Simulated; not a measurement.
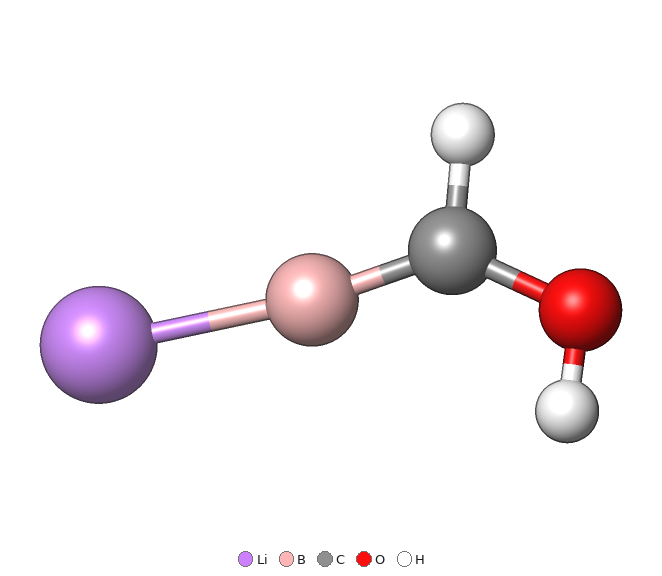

The picture shows a molecular structure as a ball-and-stick model. Every bond is drawn as one stick, whatever its order.

The geometry was computed by an optimisation with PBE0-D4/def2-TZVP. No frequency run is at hand to confirm it as a minimum.

Describe the molecule.

Formula CH₂BLiO. This geometry has Cs symmetry. All atoms lie on one plane. Coordination: 1 B linear; 1 C trigonal planar; 1 O bent.

Run time: the PBE0-D4/def2-TZVP run behind this (6 atoms in its input) took 26 s on 2 threads of Arm Neoverse N1. The host was shared, and the program was a development build.
